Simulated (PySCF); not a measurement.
# C5H5N3O: a tour of settings, part 2 of 2

PySCF 2.14.0. Atoms count from 0.

## (5) TDDFT and polarisability: PBE0/def2-SVPD

Job settings and geometry (Å):

```
{"job": {"kind": "uv", "xc": "PBE0", "basis": "def2-SVPD", "nstates": 6, "ntriplets": 0, "tda": false, "scf": {"damp": 0.2}}, "charge": 0, "multiplicity": 1}
C      2.222424    -1.238008     0.044643
C      1.418212    -0.183721    -0.060787
C     -0.010920    -0.309309     0.040706
N     -0.694575    -1.409415     0.238147
C     -1.986622    -1.009056     0.256020
N     -2.155715     0.270204     0.082389
N     -0.899684     0.754248    -0.059979
C     -0.698634     2.103487    -0.264857
O      0.365534     2.630986    -0.401579
H      1.821502    -2.223204     0.211016
H      3.290741    -1.137909    -0.032383
H      1.796747     0.813437    -0.227180
H     -2.801630    -1.688622     0.400905
H     -1.668058     2.626409    -0.284075
```

With the program's defaults for keys left out, this is: TDDFT PBE0/def2-SVPD, vertical, gas phase, core orbitals frozen in the response.

The program printed:

```text
damping 0.20 in the first 6 cycles
final grid: 127088 points
cycle   1  E = -432.0321636705  dE =  1.902e+00  |g| = 8.985e-01  |ddm| = 6.910e+00
cycle   2  E = -431.7840044027  dE =  2.482e-01  |g| = 1.453e+00  |ddm| = 3.254e+00
cycle   3  E = -431.4524552443  dE =  3.315e-01  |g| = 1.913e+00  |ddm| = 4.013e+00
cycle   4  E = -430.0674164354  dE =  1.385e+00  |g| = 3.201e+00  |ddm| = 6.722e+00
cycle   5  E = -428.2703114994  dE =  1.797e+00  |g| = 4.077e+00  |ddm| = 9.704e+00
cycle   6  E = -389.8868782096  dE =  3.838e+01  |g| = 1.143e+01  |ddm| = 4.160e+01
cycle   7  E = -306.7694885347  dE =  8.312e+01  |g| = 1.488e+01  |ddm| = 2.712e+02
cycle   8  E = -387.3474294429  dE = -8.058e+01  |g| = 9.707e+00  |ddm| = 2.798e+02
cycle   9  E = -367.2268363118  dE =  2.012e+01  |g| = 1.126e+01  |ddm| = 1.160e+02
cycle  10  E = -431.2372426260  dE = -6.401e+01  |g| = 1.961e+00  |ddm| = 1.008e+02
cycle  11  E = -431.0397296497  dE =  1.975e-01  |g| = 2.221e+00  |ddm| = 1.099e+01
cycle  12  E = -432.1688778444  dE = -1.129e+00  |g| = 3.599e-01  |ddm| = 8.246e+00
cycle  13  E = -432.1770431214  dE = -8.165e-03  |g| = 3.183e-01  |ddm| = 1.167e+00
cycle  14  E = -432.2031581508  dE = -2.612e-02  |g| = 3.578e-02  |ddm| = 5.614e-01
cycle  15  E = -432.2034354574  dE = -2.773e-04  |g| = 1.334e-02  |ddm| = 9.609e-02
cycle  16  E = -432.2034746896  dE = -3.923e-05  |g| = 3.557e-03  |ddm| = 2.828e-02
cycle  17  E = -432.2034774543  dE = -2.765e-06  |g| = 9.357e-04  |ddm| = 7.755e-03
cycle  18  E = -432.2034776343  dE = -1.800e-07  |g| = 5.191e-04  |ddm| = 2.562e-03
cycle  19  E = -432.2034776951  dE = -6.077e-08  |g| = 1.339e-04  |ddm| = 1.182e-03
cycle  20  E = -432.2034776996  dE = -4.482e-09  |g| = 4.600e-05  |ddm| = 2.890e-04
cycle  21  E = -432.2034777000  dE = -4.317e-10  |g| = 2.246e-05  |ddm| = 1.005e-04
converged SCF energy = -432.2034777000

Static polarisability (au): isotropic 84.103, principal 46.688 93.958 111.664

Singlet excitations
state   eV       nm        f      main configurations
  1   4.4505    278.6   0.00203   H-1->L 0.88
  2   4.5744    271.0   0.23351   H->L 0.96
  3   4.9083    252.6   0.00060   H-2->L 0.83, H-1->L 0.10
  4   5.7700    214.9   0.07551   H-3->L 0.75, H->L+1 0.21
  5   6.1238    202.5   0.00019   H-5->L 0.87, H-1->L+1 0.10
  6   6.3424    195.5   0.24630   H->L+1 0.69, H-3->L 0.18
```

Run time: 92 s. Hardware: 1 thread of Arm Neoverse N1, shared host; peak memory 0.92 GiB.

Frontier orbitals and where they lie:

| orbital | eV | atoms |
| --- | --- | --- |
| HOMO−3 | -9.13 | N6 22 %, N3 21 %, C4 18 % |
| HOMO−2 | -8.96 | O8 44 %, N5 15 %, N3 12 % |
| HOMO−1 | -8.46 | N3 39 %, O8 20 %, N5 15 % |
| HOMO | -7.58 | C0 23 %, N5 20 %, C1 17 % |
| LUMO | -2.40 | C0 15 %, C7 15 %, C2 13 % |
| LUMO+1 | -0.53 | C7 17 %, C1 17 %, C0 17 % |
| LUMO+2 | 0.54 | N5 25 %, C4 24 %, N6 13 % |

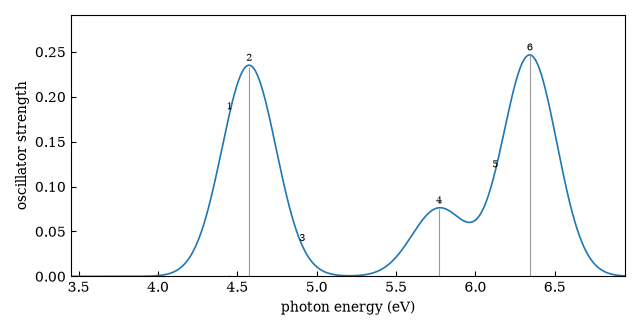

Absorption spectrum from the 6 singlet states computed; above the last one it falls off for lack of states. Lines are broadened to a width of 0.40 eV (Gaussian).

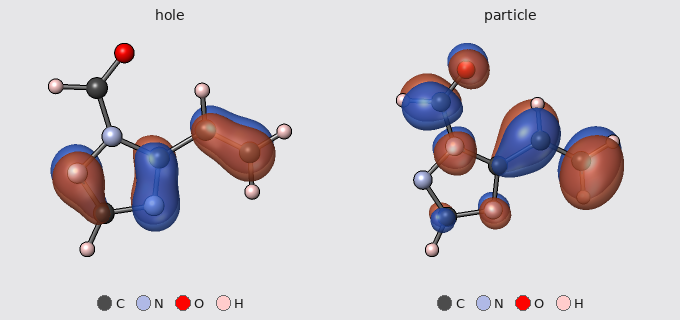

Leading natural transition orbitals of singlet state 6: the electron leaves the hole (left) for the particle orbital (right).

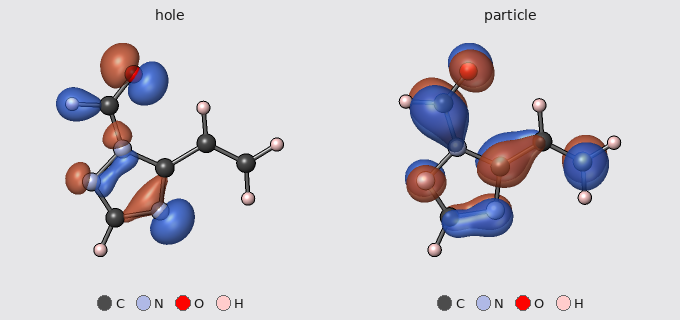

Leading natural transition orbitals of singlet state 1: the electron leaves the hole (left) for the particle orbital (right).

Further results of this job:

| property | computed |
| --- | --- |
| dipole moment (D) | 0.71 |
| polarisability (Å³) | 12.46 |
| HOMO–LUMO gap (eV) | 5.17 |
| −ε(HOMO) (eV) | 7.58 |

## (6) NMR shieldings: KT2/def2-SVPD

Settings changed since step 5:

```diff
@@ -1,2 +1,2 @@
-{"job": {"kind": "uv", "xc": "PBE0", "basis": "def2-SVPD", "nstates": 6, "ntriplets": 0, "tda": false, "scf": {"damp": 0.2}}, "charge": 0, "multiplicity": 1}
+{"job": {"kind": "nmr", "xc": "KT2", "basis": "def2-SVPD", "pop": false, "scf": {"level_shift": 0.2}}, "charge": 0, "multiplicity": 1}
 C      2.222424    -1.238008     0.044643
```

Level: GIAO KT2/def2-SVPD NMR shielding, non-relativistic, gas phase.

The program printed:

```text
final grid: 127088 points
cycle   1  E = -439.6394116793  dE =  1.729e+00  |g| = 1.032e+00  |ddm| = 6.906e+00
cycle   2  E = -439.1390196349  dE =  5.004e-01  |g| = 1.953e+00  |ddm| = 4.257e+00
cycle   3  E = -439.8081521441  dE = -6.691e-01  |g| = 5.505e-01  |ddm| = 1.911e+00
cycle   4  E = -439.8691770457  dE = -6.102e-02  |g| = 1.648e-01  |ddm| = 7.404e-01
cycle   5  E = -439.8756265577  dE = -6.450e-03  |g| = 2.033e-02  |ddm| = 1.952e-01
cycle   6  E = -439.8757839765  dE = -1.574e-04  |g| = 1.501e-02  |ddm| = 5.497e-02
cycle   7  E = -439.8758327843  dE = -4.881e-05  |g| = 6.504e-03  |ddm| = 2.739e-02
cycle   8  E = -439.8758407744  dE = -7.990e-06  |g| = 2.632e-03  |ddm| = 1.113e-02
cycle   9  E = -439.8758422653  dE = -1.491e-06  |g| = 6.968e-04  |ddm| = 4.214e-03
cycle  10  E = -439.8758424041  dE = -1.388e-07  |g| = 2.016e-04  |ddm| = 1.547e-03
cycle  11  E = -439.8758424211  dE = -1.693e-08  |g| = 7.525e-05  |ddm| = 5.481e-04
cycle  12  E = -439.8758424241  dE = -3.014e-09  |g| = 4.155e-05  |ddm| = 2.565e-04
cycle  13  E = -439.8758424248  dE = -7.726e-10  |g| = 3.107e-05  |ddm| = 1.289e-04
level shift removed, Fock matrix diagonalised once more
converged SCF energy = -439.8758424248

GIAO shielding tensors (ppm)
atom      isotropic    diamagn.    paramagn.     s11        s22        s33       span
  0 C       76.936     268.951    -192.015    -18.597     68.124    181.281    199.878
  1 C       78.998     293.765    -214.766    -15.446     82.424    170.018    185.464
  2 C       50.501     277.740    -227.239     -6.546     44.367    113.681    120.228
  3 N       19.242     284.088    -264.845   -128.911    -37.043    223.681    352.591
  4 C       55.171     256.434    -201.263    -13.888     59.741    119.659    133.548
  5 N      -13.387     287.868    -301.255   -194.803    -10.923    165.563    360.366
  6 N       29.585     327.734    -298.149    -46.292     15.726    119.321    165.613
  7 C       45.447     267.026    -221.579    -37.418     85.441     88.317    125.735
  8 O      -88.506     396.963    -485.469   -438.800   -180.391    353.672    792.472
  9 H       24.604      35.018     -10.414     22.718     22.958     28.135      5.417
 10 H       25.872      23.241       2.632     23.808     25.283     28.526      4.718
 11 H       23.539      35.897     -12.358     19.395     22.233     28.989      9.594
 12 H       24.046      31.756      -7.710     21.306     25.065     25.766      4.460
 13 H       22.155      32.069      -9.914     17.554     23.277     25.633      8.079
```

It took 72 s on 1 thread of Arm Neoverse N1, shared host; peak memory 0.76 GiB.

This run: δ C7 147.8, C2 142.8, C4 138.1, C0 116.3, H13 9.63, H11 8.25 ppm.

## (7) Side by side: NMR shifts

Shifts (ppm) of some atoms, chosen among heavy atoms and hydrogens apart, with basis size and wall time:

| run | C7 | H11 | H12 | N5 | N3 | N6 | O8 | functions | time |
| --- | --- | --- | --- | --- | --- | --- | --- | --- | --- |
| mPW1PW91/aug-cc-pVDZ | 161.8 | 8.45 | 8.16 | 300.9 | 266.3 | 246.5 | 457.4 | 252 | 55 s |
| PBE0/STO-3G | 109.2 | 7.39 | 8.35 | 252.9 | 220.5 | 153.5 | 459.3 | 50 | 7.1 s |
| KT2/def2-SVPD | 147.8 | 8.25 | 7.74 | 282.3 | 249.7 | 239.3 | 424.4 | 223 | 72 s |

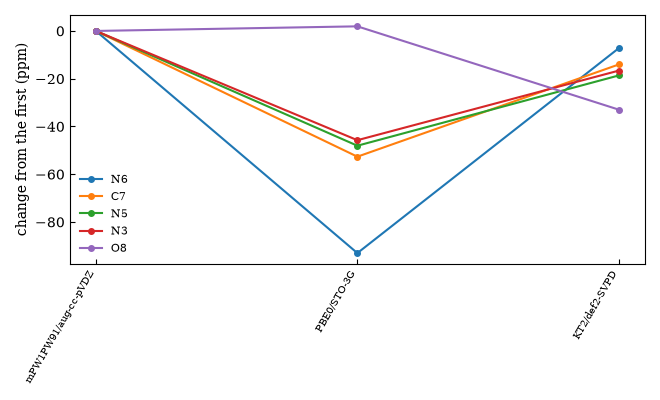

How five of the tabulated atoms move from run to run.

## (8) Outcome

This closing draws on all 2 parts.

| quantity | value |
| --- | --- |
| 13C shifts against TMS (mPW1PW91/aug-cc-pVDZ) | 161.8, 158.1, 152.2, 128.8, 124.3 ppm |
| 1H shifts against TMS (mPW1PW91/aug-cc-pVDZ) | 9.82, 8.45, 8.16, 7.50, 6.29 ppm |
| 15N shifts against NH3 (mPW1PW91/aug-cc-pVDZ) | 300.9, 266.3, 246.5 ppm |
| 17O shifts against H2O (mPW1PW91/aug-cc-pVDZ) | 457.4 ppm |
| surface potential, least and greatest | -1.20 V and 1.33 V |
| largest coupling of the table (mPW1PW91/6-311G**) | 1J(C,H) C4–H12, 193.8 Hz |
| lowest singlet (PBE0/def2-SVPD) | 4.45 eV (279 nm), f = 0.002 |
| brightest single state of those computed | state 6, 6.34 eV, f = 0.246 |
| range of the shift of N6 | 153.5 to 246.5 ppm |
| property runs in this session | 5, of which 0 failed and 1 gave unsound results |

What this shows: Single values in the summary come from the first run of each kind that ended normally (mPW1PW91/aug-cc-pVDZ; mPW1PW91/6-311G**; PBE0/def2-SVPD), which need not be the best level. At mPW1PW91/aug-cc-pVDZ: Shielding is most anisotropic at O8 (span 865 ppm, paramagnetic term -513 ppm). NICS(1)zz of -25 ppm above the planar ring from C2 marks a diatropic (aromatic) ring current. At mPW1PW91/aug-cc-pVDZ, counted by nearest atom on the grid, the HOMO lies on C0 23 %; N5 21 %, the LUMO on C0, C2, C7 about 15 % each; O8 12 %. In the run at mPW1PW91/6-311G**, the largest coupling of the table is C4–H12, 193.8 Hz, of which the Fermi-contact term gives 192.9 Hz. Couplings across rotatable bonds belong to this one conformer; where others are populated, the observed values are averages. The first singlet state (HOMO−1→LUMO 0.88) lies at 4.45 eV and is weak; of the 6 states computed, the strongest absorption comes from state 6 at 6.34 eV (the last computed, so partners may be missing). In ppm, N6 moves most: its shift spreads over 93.0 ppm, from 153.5 (PBE0/STO-3G) to 246.5 (mPW1PW91/aug-cc-pVDZ). A minimal basis is unusable for shieldings, so that end is no result. Couplings from bases without tight functions are rough.
